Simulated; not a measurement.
## (GaN)2(MgO)2 [0001] superlattice, started as wurtzite: phonons and vibrational spectra

Aim: the vibrations of (GaN)2(MgO)2 [0001] superlattice, started as wurtzite, their spectra, and whether the structure is stable.

Calculated with an electronic-structure code; DFT LDA, scalar-relativistic, plane waves, PAW.

The structure was built from a prototype and need not be the compound's stable phase.

### 1. Set-up

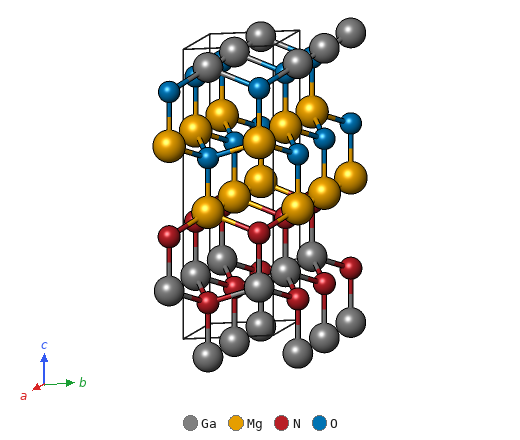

The starting structure, seen slightly off an axis (gallium grey, magnesium orange, nitrogen red, oxygen blue). 3×2×1 cells are drawn. Some periodic images of atoms are drawn too.

### 2. Rough relaxation

A rough relaxation comes first, because large forces or stress need no tight tolerances yet.

input.yaml

```yaml
crystal:
  lattice:
    - [3.235, 0.0, 0.0]
    - [-1.6175, 2.80159, 0.0]
    - [0.0, 0.0, 10.29]
  atoms:
    - { symbol: Ga, position: [0.333333, 0.666667, 0.0] }
    - { symbol: Ga, position: [0.666667, 0.333333, 0.25] }
    - { symbol: Mg, position: [0.333333, 0.666667, 0.5] }
    - { symbol: Mg, position: [0.666667, 0.333333, 0.75] }
    - { symbol: "N", position: [0.333333, 0.666667, 0.1875] }
    - { symbol: "N", position: [0.666667, 0.333333, 0.4375] }
    - { symbol: O, position: [0.333333, 0.666667, 0.6875] }
    - { symbol: O, position: [0.666667, 0.333333, 0.9375] }
kpoints:
  mp_grid: { grid: [9, 9, 2] }
hamiltonian:
  xc: lda
scf:
  occupations: { method: gaussian, width: 0.1 }
output:
  forces: true
  stress: true
  eigenvalues: true
relax:
  adjacent_minimum: "off"
  f_tol: 0.05
  max_steps: 80
  cell: { stress_tol: 0.5 }
```

Launch:

```console
> dft run input.yaml --threads 4 --pin off --max-ram 14336MiB --backend cpu --events-out ev --progress --plain --runs-dir out
```

Numbers of over 12 decimals in the logs are rounded to 6 here.

Output:

```text
[...]
atoms:
    - { symbol: Ga, position: [0.333333, 0.666667, -0.032183] }
    - { symbol: Ga, position: [0.666667, 0.333333, 0.250966] }
    - { symbol: Mg, position: [0.333333, 0.666667, 0.481901] }
    - { symbol: Mg, position: [0.666667, 0.333333, 0.708001] }
    - { symbol: N, position: [0.333333, 0.666667, 0.188638] }
    - { symbol: N, position: [0.666667, 0.333333, 0.468953] }
    - { symbol: O, position: [0.333333, 0.666667, 0.738315] }
    - { symbol: O, position: [0.666667, 0.333333, 0.945408] }
[key lines of the parts left out:]
SCF converged after 5 iterations
Free energy (F): -13081.555600 eV
Fermi energy:    9.357252 eV
P = ⅓ Tr σ = -0.0142 GPa (-0.142 kbar)
```

Wall time 40 s (4 threads of Arm Neoverse V2, shared host); peak memory 0.44 GiB; 2.5 min of CPU time.

Step by step:

| step | energy less that of the first step (eV) | largest force component (eV/Å) | pressure (GPa) | volume (Å³) |
| --- | --- | --- | --- | --- |
| 1 | 0.0000 | 2.3370 | 0.19 | 93.26 |
| 2 | -0.2929 | 1.4425 | -0.57 | 93.35 |
| 3 | -0.4525 | 1.0923 | 1.72 | 92.54 |
| 4 | -0.5064 | 0.5000 | -0.18 | 92.81 |
| 5 | -0.5262 | 0.0779 | -0.24 | 92.50 |
| 6 | -0.5421 | 0.1317 | -0.25 | 91.99 |
| 7 | -0.6359 | 0.7730 | -0.35 | 89.93 |
| 8 | -0.7206 | 1.5671 | 1.00 | 87.47 |
| 9 | -0.8259 | 1.3661 | 2.54 | 86.24 |
| 10 | -0.7160 | 0.9322 | -1.74 | 89.12 |
| 11 | -0.9234 | 0.2820 | 1.62 | 86.43 |
| 12 | -0.9336 | 0.0949 | -0.39 | 87.46 |
| 13 | -0.9356 | 0.0175 | 0.08 | 87.20 |
| 14* | -0.9516 | 0.0172 | 0.26 | 87.20 |
| 15 | -0.9524 | 0.0287 | -0.03 | 87.34 |
| 16* | -0.9533 | 0.0289 | -0.01 | 87.34 |

Relaxation steps marked * repeat the geometry before them on a plane-wave basis chosen anew for their cell, so energy and pressure can jump there. Relaxation step 10 was tried and not accepted.

Forces are held to the 6 operations that the run works with; a distortion that breaks them can't arise in this run.

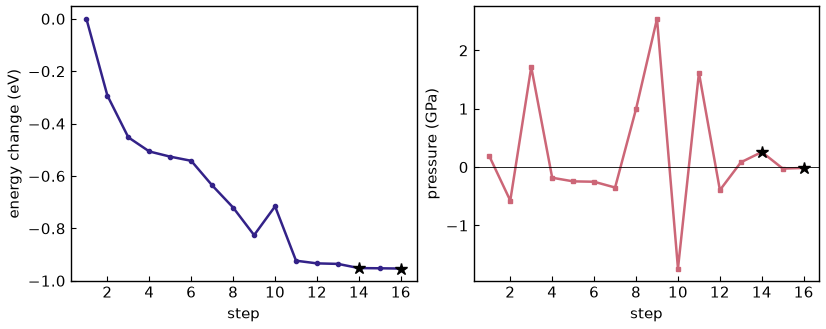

Energy and pressure along the relaxation. Stars mark steps on a basis chosen anew.

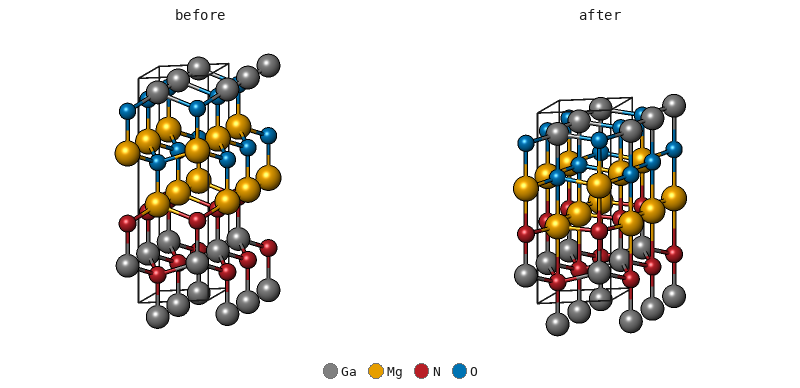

The structure before and after the relaxation, drawn at the same scale.

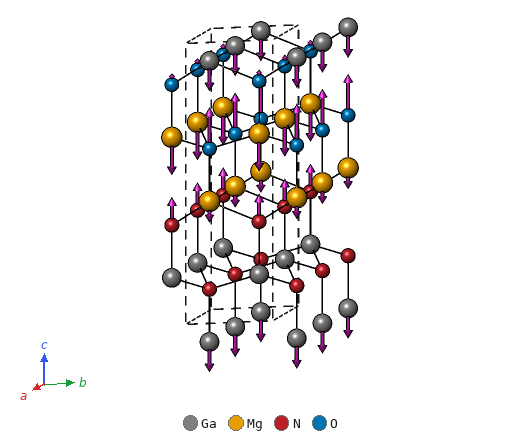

Displacements in the relaxation, exaggerated, measured against the changing cell; the longest in the cell stands for 0.44 Å. 3×2×1 cells are drawn. Some periodic images of atoms are drawn too.

| cell as run | before | after | change |
| --- | --- | --- | --- |
| a (Å) | 3.235 | 3.399 | +5.1 % |
| b (Å) | 3.235 | 3.399 | +5.1 % |
| c (Å) | 10.290 | 8.727 | -15.2 % |
| volume (Å³/atom) | 11.66 | 10.92 | -6.4 % |

The atoms that moved most (Å, as changes of fractional coordinates times the final cell):

| atom | dx | dy | dz | length |
| --- | --- | --- | --- | --- |
| O7 | 0.000 | 0.000 | 0.443 | 0.443 |
| Mg4 | 0.000 | 0.000 | -0.367 | 0.367 |
| Ga1 | 0.000 | 0.000 | -0.281 | 0.281 |
| N6 | 0.000 | 0.000 | 0.274 | 0.274 |
| Mg3 | 0.000 | 0.000 | -0.158 | 0.158 |
| O8 | 0.000 | 0.000 | 0.069 | 0.069 |
| N5 | 0.000 | 0.000 | 0.010 | 0.010 |
| Ga2 | 0.000 | 0.000 | 0.008 | 0.008 |

Final coordinates:

```cif
data_structure
_symmetry_space_group_name_H-M 'P 1'
_symmetry_Int_Tables_number 1
_cell_length_a 3.3994
_cell_length_b 3.3994
_cell_length_c 8.7270
_cell_angle_alpha 90.000
_cell_angle_beta 90.000
_cell_angle_gamma 120.000
_cell_volume 87.34
loop_
_atom_site_label
_atom_site_type_symbol
_atom_site_fract_x
_atom_site_fract_y
_atom_site_fract_z
_atom_site_occupancy
Ga1 Ga 0.33333 0.66667 0.96782 1
Ga2 Ga 0.66667 0.33333 0.25097 1
Mg3 Mg 0.33333 0.66667 0.48190 1
Mg4 Mg 0.66667 0.33333 0.70800 1
N5 N 0.33333 0.66667 0.18864 1
N6 N 0.66667 0.33333 0.46895 1
O7 O 0.33333 0.66667 0.73831 1
O8 O 0.66667 0.33333 0.94541 1
```

A gap read on the k-mesh alone can miss the band edges.

Numbers from this step:

```
pressure           : -0.01416 GPa
gap on the k-mesh  : 1.238 eV
volume per atom    : 10.92 Å³
direct gap on mesh : 1.243 eV
```

In this step the volume went from 11.66 to 10.92 Å³/atom.

### 3. Bringing the structure to rest

The cell and atoms are relaxed, since residual forces and stress would shift the frequencies.

input.yaml

```yaml
crystal:
  lattice:
    - [3.399412847, 0.0, 0.0]
    - [-1.6997064235, 2.9439778835, 0.0]
    - [0.0, 0.0, 8.7269627923]
  atoms:
    - { symbol: Ga, position: [0.3333333333, 0.6666666667, -0.0321828183] }
    - { symbol: Ga, position: [0.6666666667, 0.3333333333, 0.2509664149] }
    - { symbol: Mg, position: [0.3333333333, 0.6666666667, 0.4819013076] }
    - { symbol: Mg, position: [0.6666666667, 0.3333333333, 0.7080009491] }
    - { symbol: "N", position: [0.3333333333, 0.6666666667, 0.1886382528] }
    - { symbol: "N", position: [0.6666666667, 0.3333333333, 0.4689528329] }
    - { symbol: O, position: [0.3333333333, 0.6666666667, 0.7383149767] }
    - { symbol: O, position: [0.6666666667, 0.3333333333, 0.9454080843] }
kpoints:
  mp_grid: { grid: [9, 9, 4] }
hamiltonian:
  xc: lda
scf:
  occupations: { method: gaussian, width: 0.02 }
output:
  forces: true
  stress: true
  eigenvalues: true
  write_density: true
  write_potential: true
  elf: true
  volumetric_format: npy
relax:
  adjacent_minimum: "off"
  f_tol: 0.005
  max_steps: 80
  cell: { stress_tol: 0.05 }
```

Output:

```text
[...]
Crystal: 8 atoms, lattice volume = 87.338 Å³
Basis set: ecut = 420 eV, 1709 PW (Γ)
Bands: 42, of which v1, the nominal top of the filled ones, is band 34 counted from 1 (33 counted from 0)
Symmetry: 6 space group operations
[...]
k-points: 43 of 324 (time reversal used)
[...]
SCF iter   1: F=—  HF=-13081.616161 eV  |F-HF|=—  |Δ(HF+E_count)|=         —  Δρ=1.51e-2  dr2=1.81e-1  ethr=1.77e-3  ⟨swp⟩=6.1  Hψ=7384  notcnv=0
[...]
SCF iter   8: F=-13081.556474 eV  HF=-13081.556474 eV  |F-HF|=1.94e-8  |Δ(HF+E_count)|=   1.47e-7  Δρ=6.00e-6  dr2=4.39e-8  ethr=1.47e-10  ⟨swp⟩=12.0  Hψ=13246  notcnv=0
SCF 1 converged in 8 iterations: F = -13081.556474 eV  dr2 = 4.39e-8
[...]
relax step   1: F+E_penalty+E_count = -13081.55647382 eV  Δ(F+E_penalty+E_count) = +0.000e0 eV  max|allowed force component| = 2.814e-2 eV/Å  Δτ_max = 0.0000 Å  P = -0.010 GPa  Ω = 87.338 Å³  (8 SCF iters, dr2 threshold 1.00e-7 eV, accepted)
Crystal: 8 atoms, lattice volume = 87.340 Å³
[...]
SCF iter   4: F=-13081.556511 eV  HF=-13081.556511 eV  |F-HF|=1.51e-8  |Δ(HF+E_count)|=   4.01e-8  Δρ=4.75e-6  dr2=2.42e-8  ethr=7.28e-11  ⟨swp⟩=8.0  Hψ=11290  notcnv=0
SCF 2 converged in 4 iterations: F = -13081.556511 eV  dr2 = 2.42e-8
relax step   2: F+E_penalty+E_count = -13081.55651056 eV  Δ(F+E_penalty+E_count) = -3.674e-5 eV  max|allowed force component| = 1.276e-2 eV/Å  Δτ_max = 0.0009 Å  P = -0.007 GPa  Ω = 87.340 Å³  energy of the carried Pulay correction = -1.022e-5 eV  (4 SCF iters, dr2 threshold 4.95e-8 eV, accepted)
Crystal: 8 atoms, lattice volume = 87.336 Å³
[...]
SCF iter   5: F=-13081.556544 eV  HF=-13081.556544 eV  |F-HF|=3.98e-9  |Δ(HF+E_count)|=   5.94e-9  Δρ=2.36e-6  dr2=4.25e-9  ethr=1.50e-11  ⟨swp⟩=7.0  Hψ=10300  notcnv=0
SCF 3 converged in 5 iterations: F = -13081.556544 eV  dr2 = 4.25e-9
relax step   3: F+E_penalty+E_count = -13081.55654397 eV  Δ(F+E_penalty+E_count) = -3.342e-5 eV  max|allowed force component| = 4.677e-3 eV/Å  Δτ_max = 0.0008 Å  P = +0.010 GPa  Ω = 87.336 Å³  energy of the carried Pulay correction = +7.569e-6 eV  (5 SCF iters, dr2 threshold 1.02e-8 eV, accepted)
[...]
SCF iter   4: F=-13081.556514 eV  HF=-13081.556514 eV  |F-HF|=6.73e-11  |Δ(HF+E_count)|=  8.55e-11  Δρ=2.79e-7  dr2=7.98e-11  ethr=1.00e-12  ⟨swp⟩=4.1  Hψ=9547  notcnv=0
SCF 4 converged in 4 iterations: F = -13081.556514 eV  dr2 = 7.98e-11
relax step   4: F+E_penalty+E_count = -13081.55651437 eV  Δ(F+E_penalty+E_count) = +2.960e-5 eV  max|allowed force component| = 4.665e-3 eV/Å  Δτ_max = 0.0000 Å  P = +0.010 GPa  Ω = 87.336 Å³  stress off target by 1.13e-2 GPa  SCF on the basis re-selected at this cell (its energy is not comparable with the rows above)  (4 SCF iters)
basis re-selected at this cell: Δ(F+E_penalty+E_count) = +2.960e-5 eV, ΔP = -0.000 GPa vs the last step (what re-selecting the basis moved, of the pressure what is left beyond the Pulay correction that the steps carried, after the strain that the cell walked since its last selection, with what the two solves' SCF thresholds leave and, on support functions, any second-order correction that the steps lacked; it is no m [...]
SCF converged after 4 iterations
Free energy (F): -13081.556514 eV
[...]
Internal energy: -13081.556514 eV  (E = F + TS)
E sigma→0 (E₀):  -13081.556514 eV
Fermi energy:    9.349914 eV
[...]
--- Forces (eV/Å), atoms counted from 1 ---
  atom   1  Ga     0.00000000     0.00000000    -0.00111204
  atom   2  Ga     0.00000000    -0.00000000     0.00103518
  atom   3  Mg    -0.00000000    -0.00000000    -0.00093692
  atom   4  Mg     0.00000000    -0.00000000     0.00466469
  atom   5  N      0.00000000     0.00000000    -0.00013564
  atom   6  N      0.00000000     0.00000000    -0.00361115
  atom   7  O      0.00000000    -0.00000000     0.00055311
  atom   8  O      0.00000000     0.00000000    -0.00045667
  max |Σ_I F_I| component: 5.70e-7 eV/Å
--- Stress (GPa, compression-positive) ---
        0.009068       0.000000      -0.000000
       -0.000000       0.009068      -0.000000
       -0.000000      -0.000000       0.011297
  P = ⅓ Tr σ = 0.0098 GPa (0.098 kbar)
--- Band table (eV; the first three rows and the last of 43) ---
  k-point 0: bands = [... 30 lower, 7.4925, 7.8773, 8.7204, 8.7204, 9.9739, 11.7162, 13.9650, 15.1539, ... 4 higher]
  k-point 1: bands = [... 30 lower, 7.4923, 7.4923, 8.7228, 8.7228, 10.4550, 11.6520, 13.5791, 15.4773, ... 4 higher]
  k-point 2: bands = [... 30 lower, 7.4927, 7.4927, 8.7257, 8.7257, 11.0303, 11.4427, 13.2552, 15.7262, ... 4 higher]
  k-point 42: bands = [... 30 lower, 6.6859, 7.0940, 7.1819, 7.5866, 14.5130, 14.5287, 14.8401, 15.3845, ... 4 higher]
--- Relaxed structure (3 steps of the walk, 3 accepted, 1 SCFs on fresh bases) ---
[...]
cell:  # Å, volume = 87.3359 Å³
    - [3.399434, 0, 0]
    - [-1.699717, 2.943996, 0]
    - [0, 0, 8.726678]
  atoms:
    - { symbol: Ga, position: [0.333333, 0.666667, -0.032079] }
    - { symbol: Ga, position: [0.666667, 0.333333, 0.251065] }
    - { symbol: Mg, position: [0.333333, 0.666667, 0.481731] }
    - { symbol: Mg, position: [0.666667, 0.333333, 0.708038] }
    - { symbol: N, position: [0.333333, 0.666667, 0.188586] }
    - { symbol: N, position: [0.666667, 0.333333, 0.468986] }
    - { symbol: O, position: [0.333333, 0.666667, 0.738404] }
    - { symbol: O, position: [0.666667, 0.333333, 0.945269] }
```

The job ended after 13 s (4 threads; peak memory 0.46 GiB; 48 s of CPU time).

Little changed from the start: no atom moved by 0.005 Å and no cell edge by 0.1 %.

This step gave:

```yaml
pressure: 0.009811 GPa
gap_on_the_k_mesh: 1.248 eV
direct_gap_on_mesh: 1.254 eV
```

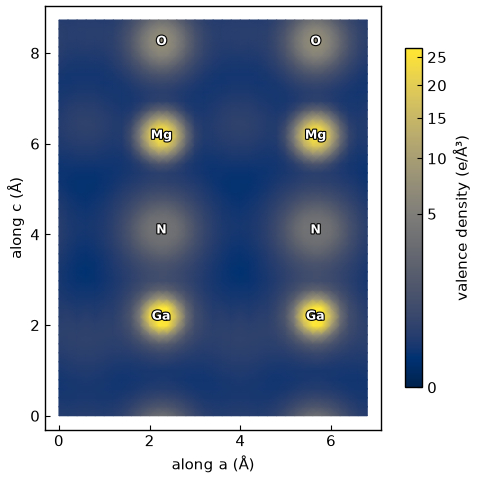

Valence density in the ac plane at fractional y = 0.333, with atoms of Ga and Mg and N and O within 0.2 Å of it. It is the smooth field of the valence electrons, not physical close to the nuclei. The colour scale is stretched toward low values.

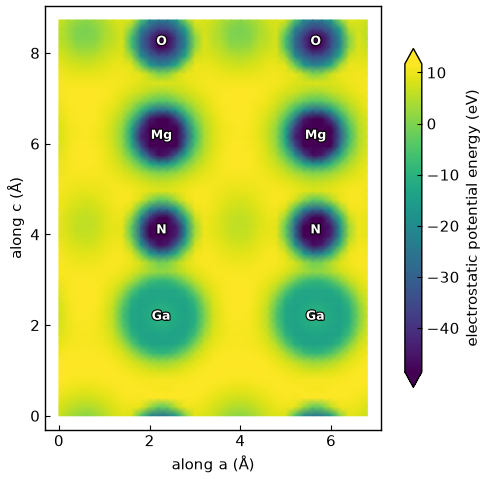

Electrostatic potential energy in the ac plane at fractional y = 0.333, with atoms of Ga and Mg and N and O within 0.2 Å of it. With pseudopotentials it is smooth inside the atoms' cores, unlike the true potential.

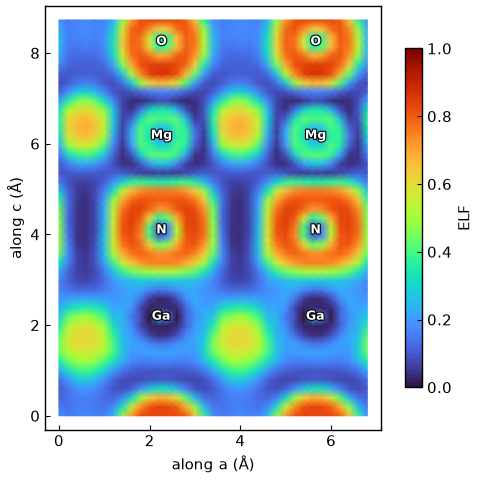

ELF in the ac plane at fractional y = 0.333, with atoms of Ga and Mg and N and O within 0.2 Å of it. It is the smooth field of the valence electrons, not physical close to the nuclei.

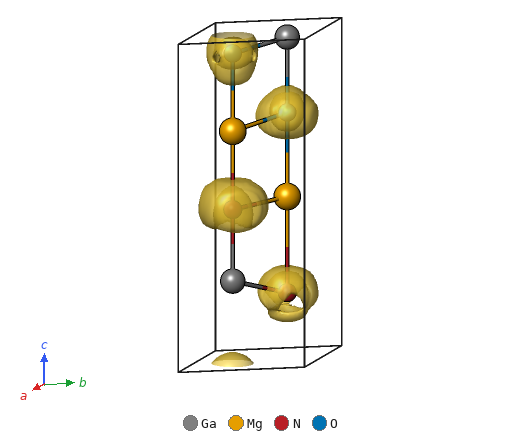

Surface of ELF = 0.79.

In this step the volume went from 10.92 to 10.92 Å³/atom.

### 4. Tight relaxation

Phonons need a cell at rest on their own settings, so the relaxation is repeated with tight tolerances on forces and stress, using the mesh and the filling of the phonon run that follows.

input.yaml

```yaml
crystal:
  lattice:
    - [3.3994338912, 0.0, 0.0]
    - [-1.6997169456, 2.9439961082, 0.0]
    - [0.0, 0.0, 8.7266781839]
  atoms:
    - { symbol: Ga, position: [0.3333333333, 0.6666666667, -0.0320788298] }
    - { symbol: Ga, position: [0.6666666667, 0.3333333333, 0.2510653617] }
    - { symbol: Mg, position: [0.3333333333, 0.6666666667, 0.4817310982] }
    - { symbol: Mg, position: [0.6666666667, 0.3333333333, 0.7080376914] }
    - { symbol: "N", position: [0.3333333333, 0.6666666667, 0.1885855205] }
    - { symbol: "N", position: [0.6666666667, 0.3333333333, 0.4689862483] }
    - { symbol: O, position: [0.3333333333, 0.6666666667, 0.7384039191] }
    - { symbol: O, position: [0.6666666667, 0.3333333333, 0.9452689907] }
kpoints:
  mp_grid: { grid: [9, 9, 4] }
hamiltonian:
  xc: lda
scf:
  occupations: { method: fixed }
output:
  forces: true
  stress: true
  eigenvalues: true
  write_density: true
  write_potential: true
  elf: true
  volumetric_format: npy
relax:
  adjacent_minimum: "off"
  f_tol: 0.001
  max_steps: 60
  cell: { stress_tol: 0.01 }
```

Output:

```text
[...]
Crystal: 8 atoms, lattice volume = 87.336 Å³
Basis set: ecut = 420 eV, 1709 PW (Γ)
Bands: 42, of which v1, the nominal top of the filled ones, is band 34 counted from 1 (33 counted from 0)
Symmetry: 6 space group operations
[...]
k-points: 43 of 324 (time reversal used)
[...]
atoms:
    - { symbol: Ga, position: [0.333333, 0.666667, -0.032081] }
    - { symbol: Ga, position: [0.666667, 0.333333, 0.251056] }
    - { symbol: Mg, position: [0.333333, 0.666667, 0.481711] }
    - { symbol: Mg, position: [0.666667, 0.333333, 0.708073] }
    - { symbol: N, position: [0.333333, 0.666667, 0.188581] }
    - { symbol: N, position: [0.666667, 0.333333, 0.468968] }
    - { symbol: O, position: [0.333333, 0.666667, 0.738417] }
    - { symbol: O, position: [0.666667, 0.333333, 0.945273] }
[key lines of the parts left out:]
SCF converged after 5 iterations
Free energy (F): -13081.556500 eV
Fermi energy:    8.724967 eV
P = ⅓ Tr σ = -0.0005 GPa (-0.005 kbar)
```

Run time: 13 s. Hardware: 4 threads; peak memory 0.46 GiB; 48 s of CPU time.

Little changed from the start: no atom moved by 0.005 Å and no cell edge by 0.1 %.

This step gave:

| Quantity | Value |
| --- | --- |
| pressure | -4.59e-4 GPa |
| direct gap on mesh | 1.253 eV |

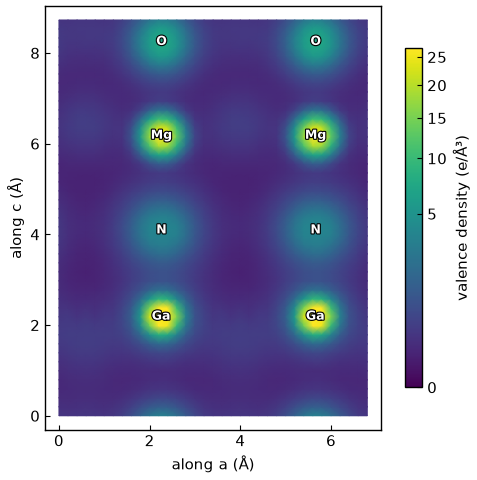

Valence density in the ac plane at fractional y = 0.333, with atoms of Ga and Mg and N and O within 0.2 Å of it. It is the smooth field of the valence electrons, not physical close to the nuclei. The colour scale is stretched toward low values.

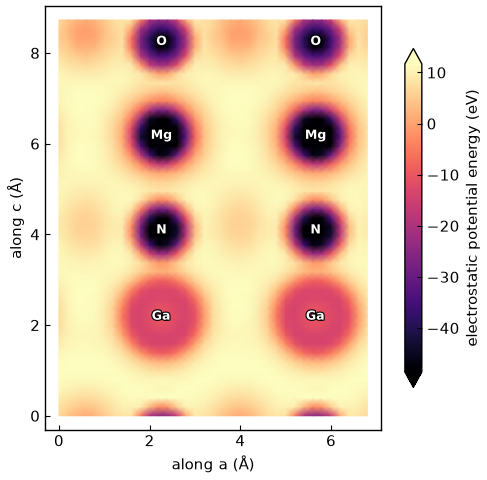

Electrostatic potential energy in the ac plane at fractional y = 0.333, with atoms of Ga and Mg and N and O within 0.2 Å of it. With pseudopotentials it is smooth inside the atoms' cores, unlike the true potential.

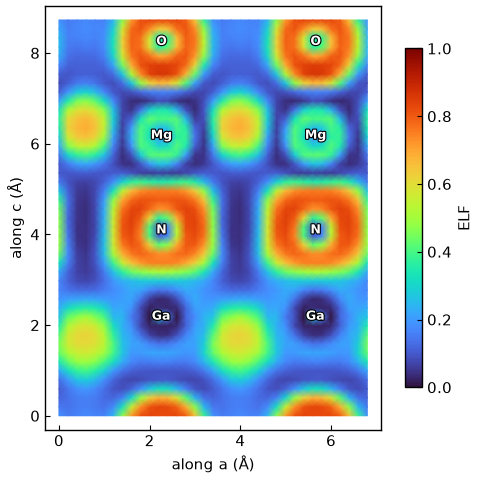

ELF in the ac plane at fractional y = 0.333, with atoms of Ga and Mg and N and O within 0.2 Å of it. It is the smooth field of the valence electrons, not physical close to the nuclei.

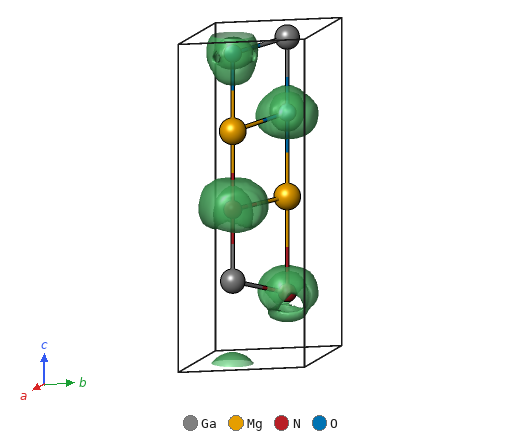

Surface of ELF = 0.79.

The largest force component left is 0.35 meV/Å and the pressure is 0.000 GPa, within the tolerances set. The cell now holds 10.92 Å³/atom.

[end of part 1 of 3]

[Logs are printed without paths, hosts, clocks, repeated set-up lines and the standing remarks that a program may print on its own settings, such as how far it seeks lower states.]

[Hosts, paths, dates, database ids (printed as entryN), source tags and the programs' standing remarks are cut or masked in the printed files.]
